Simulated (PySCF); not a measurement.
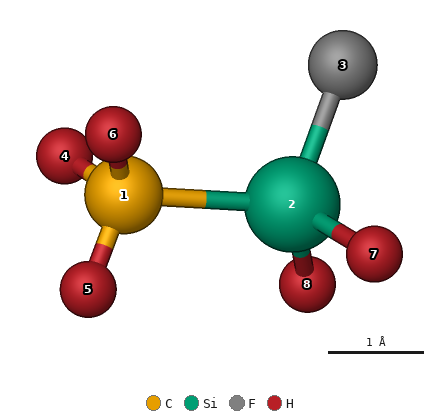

The structure (ball-and-stick view, seen at a tilt; atoms are numbered from 1 in the order of the input). Bond lengths as drawn: C–H 1.09 Å, C–Si 1.85 Å, F–Si 1.60 Å and H–Si 1.48 Å.

**Property calculation of CH₅FSi**

System: CH₅FSi.
Method: HF/cc-pVTZ, RHF (PySCF 2.14.0).

The geometry comes from this level: PBE0-D4/def2-TZVP.

**Input (job.py)**
```python
import numpy
from pyscf import gto, scf, lo

mol = gto.M(
    atom='''
C     -0.985303     1.323375    -0.825810
Si     0.847353    -1.213204     0.746820
F      3.678352    -1.227566    -0.337883
H     -1.062782     1.025176    -2.866904
H     -2.922839     1.347753    -0.106770
H     -0.145887     3.175307    -0.469408
H      1.017995    -0.795197     3.516213
H     -0.252656    -3.743925     0.238105
''',
    verbose=3,
    max_memory=1860,
    spin=0,
    basis='cc-pvtz',
    unit='bohr',
)

myscf = scf.RHF(mol)
myscf.conv_tol = 1e-10
myscf.kernel()
if not myscf.converged:
    myscf = myscf.newton().run(myscf.mo_coeff, myscf.mo_occ)

e_tot = myscf.e_tot
print('E = %.10f Eh' % e_tot)
dip = myscf.dip_moment()
pop, q = myscf.mulliken_pop()
quad = myscf.quad_moment()
occ = myscf.mo_coeff[:, myscf.mo_occ > 0]
iaos = lo.vec_lowdin(lo.iao.iao(mol, occ), myscf.get_ovlp())
c = iaos.T @ myscf.get_ovlp() @ occ
pop_iao, q_iao = scf.hf.mulliken_pop(lo.iao.reference_mol(mol), (c * myscf.mo_occ[myscf.mo_occ > 0]) @ c.T, numpy.eye(c.shape[0]), verbose=0)
print('IAO charges', numpy.round(q_iao, 4))
```

Command:
```bash
OMP_NUM_THREADS=1 python job.py
```

**Output**
```
converged SCF energy = -429.291207213042
E = -429.2912072130 Eh
Dipole moment(X, Y, Z, Debye): -1.69688,  0.59874,  0.11975
 ** Mulliken pop  **
pop of  0 C 1s            1.95608
pop of  0 C 2s            0.81843
pop of  0 C 3s            0.14976
pop of  0 C 4s            0.31747
pop of  0 C 2px           0.27400
pop of  0 C 2py           0.27929
pop of  0 C 2pz           0.27361
pop of  0 C 3px           0.52606
pop of  0 C 3py           0.54419
pop of  0 C 3pz           0.52568
pop of  0 C 4px           0.22167
pop of  0 C 4py           0.23216
pop of  0 C 4pz           0.22624
pop of  0 C 3dxy          0.00220
pop of  0 C 3dyz          0.00109
pop of  0 C 3dz^2         0.00461
pop of  0 C 3dxz          0.00162
pop of  0 C 3dx2-y2       0.00324
pop of  0 C 4dxy          0.00745
pop of  0 C 4dyz          0.00427
pop of  0 C 4dz^2         0.00932
pop of  0 C 4dxz          0.00491
pop of  0 C 4dx2-y2       0.00565
pop of  0 C 4f-3          0.00016
pop of  0 C 4f-2          0.00016
pop of  0 C 4f-1          0.00029
pop of  0 C 4f+0          0.00095
pop of  0 C 4f+1          0.00007
pop of  0 C 4f+2          0.00003
pop of  0 C 4f+3          0.00075
pop of  1 Si 1s           2.00030
pop of  1 Si 2s           1.92596
pop of  1 Si 3s           0.78397
pop of  1 Si 4s           0.13306
pop of  1 Si 5s           0.18015
pop of  1 Si 2px          1.83247
pop of  1 Si 2py          1.83217
pop of  1 Si 2pz          1.83210
pop of  1 Si 3px          0.34175
pop of  1 Si 3py          0.55381
pop of  1 Si 3pz          0.52136
pop of  1 Si 4px          0.18896
pop of  1 Si 4py          0.19331
pop of  1 Si 4pz          0.19216
pop of  1 Si 5px          0.03693
pop of  1 Si 5py          0.12658
pop of  1 Si 5pz          0.12257
pop of  1 Si 3dxy         0.06524
pop of  1 Si 3dyz         0.01608
pop of  1 Si 3dz^2        0.09252
pop of  1 Si 3dxz         0.02742
pop of  1 Si 3dx2-y2      0.04317
pop of  1 Si 4dxy         0.05741
pop of  1 Si 4dyz         0.01978
pop of  1 Si 4dz^2        0.06712
pop of  1 Si 4dxz         0.04120
pop of  1 Si 4dx2-y2      0.05619
pop of  1 Si 4f-3         0.01776
pop of  1 Si 4f-2         0.01126
pop of  1 Si 4f-1         0.00515
pop of  1 Si 4f+0         0.00901
pop of  1 Si 4f+1         0.01557
pop of  1 Si 4f+2         0.01470
pop of  1 Si 4f+3         0.01311
pop of  2 F 1s            1.94968
pop of  2 F 2s            1.06629
pop of  2 F 3s            0.25889
pop of  2 F 4s            0.61509
pop of  2 F 2px           0.48679
pop of  2 F 2py           0.53226
pop of  2 F 2pz           0.52528
pop of  2 F 3px           0.80188
pop of  2 F 3py           0.85640
pop of  2 F 3pz           0.84823
pop of  2 F 4px           0.41992
pop of  2 F 4py           0.51125
pop of  2 F 4pz           0.49729
pop of  2 F 3dxy          0.00009
pop of  2 F 3dyz          0.00001
pop of  2 F 3dz^2         0.00006
pop of  2 F 3dxz          0.00015
pop of  2 F 3dx2-y2       0.00018
pop of  2 F 4dxy          0.00203
pop of  2 F 4dyz          0.00029
pop of  2 F 4dz^2         0.00120
pop of  2 F 4dxz          0.00259
pop of  2 F 4dx2-y2       0.00254
pop of  2 F 4f-3          0.00005
pop of  2 F 4f-2          0.00002
pop of  2 F 4f-1          0.00000
pop of  2 F 4f+0          0.00003
pop of  2 F 4f+1          0.00005
pop of  2 F 4f+2          0.00006
pop of  2 F 4f+3          0.00006
pop of  3 H 1s            0.26058
pop of  3 H 2s            0.49507
pop of  3 H 3s            0.10357
pop of  3 H 2px           0.00110
pop of  3 H 2py           0.00132
pop of  3 H 2pz           0.00651
pop of  3 H 3px           0.00959
pop of  3 H 3py           0.00941
pop of  3 H 3pz           0.00585
pop of  3 H 3dxy          0.00002
pop of  3 H 3dyz          0.00083
pop of  3 H 3dz^2         0.00077
pop of  3 H 3dxz          0.00077
pop of  3 H 3dx2-y2       0.00002
pop of  4 H 1s            0.25989
pop of  4 H 2s            0.50150
pop of  4 H 3s            0.10843
pop of  4 H 2px           0.00590
pop of  4 H 2py           0.00120
pop of  4 H 2pz           0.00176
pop of  4 H 3px           0.00583
pop of  4 H 3py           0.01005
pop of  4 H 3pz           0.00784
pop of  4 H 3dxy          0.00082
pop of  4 H 3dyz          0.00005
pop of  4 H 3dz^2         0.00039
pop of  4 H 3dxz          0.00065
pop of  4 H 3dx2-y2       0.00049
pop of  5 H 1s            0.26058
pop of  5 H 2s            0.49509
pop of  5 H 3s            0.10357
pop of  5 H 2px           0.00203
pop of  5 H 2py           0.00565
pop of  5 H 2pz           0.00125
pop of  5 H 3px           0.00776
pop of  5 H 3py           0.00903
pop of  5 H 3pz           0.00807
pop of  5 H 3dxy          0.00062
pop of  5 H 3dyz          0.00058
pop of  5 H 3dz^2         0.00028
pop of  5 H 3dxz          0.00011
pop of  5 H 3dx2-y2       0.00084
pop of  6 H 1s            0.24406
pop of  6 H 2s            0.54915
pop of  6 H 3s            0.27470
pop of  6 H 2px           0.00005
pop of  6 H 2py           0.00014
pop of  6 H 2pz           0.00254
pop of  6 H 3px           0.00153
pop of  6 H 3py           0.00183
pop of  6 H 3pz           0.00730
pop of  6 H 3dxy          0.00002
pop of  6 H 3dyz          0.00015
pop of  6 H 3dz^2         0.00035
pop of  6 H 3dxz          0.00012
pop of  6 H 3dx2-y2       0.00000
pop of  7 H 1s            0.24407
pop of  7 H 2s            0.54916
pop of  7 H 3s            0.27473
pop of  7 H 2px           0.00044
pop of  7 H 2py           0.00213
pop of  7 H 2pz           0.00016
pop of  7 H 3px           0.00270
pop of  7 H 3py           0.00616
pop of  7 H 3pz           0.00181
pop of  7 H 3dxy          0.00022
pop of  7 H 3dyz          0.00012
pop of  7 H 3dz^2         0.00011
pop of  7 H 3dxz          0.00002
pop of  7 H 3dx2-y2       0.00016
 ** Mulliken atomic charges  **
charge of    0C =     -0.39141
charge of    1Si =      0.62971
charge of    2F =     -0.37866
charge of    3H =      0.10457
charge of    4H =      0.09519
charge of    5H =      0.10455
charge of    6H =     -0.08195
charge of    7H =     -0.08200
Traceless quadrupole moment (Debye*A):

IAO charges [-0.737   1.2981 -0.5949  0.1461  0.145   0.1461 -0.2017 -0.2017]
```

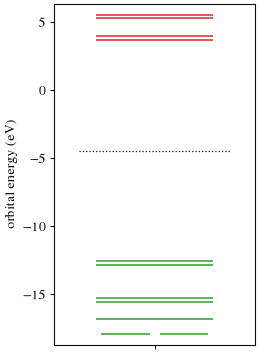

Orbital energies near the frontier; the dotted line parts filled from empty levels, and levels within 0.02 eV of each other stand side by side. Highest filled −12.61 eV, lowest empty 3.64 eV, 16.25 eV apart.

**Summary**

| quantity | value |
| --- | --- |
| outcome | converged |
| total energy | −429.291207 hartree |
| basis functions | 164 |
| HOMO | −12.61 eV |
| LUMO | 3.64 eV |
| dipole moment | 1.80 D |
| hardware | 1 thread of Arm Neoverse V2, 24 GiB of memory available, shared host |
| wall time | 8.1 s |
| peak memory | 0.8 GiB |
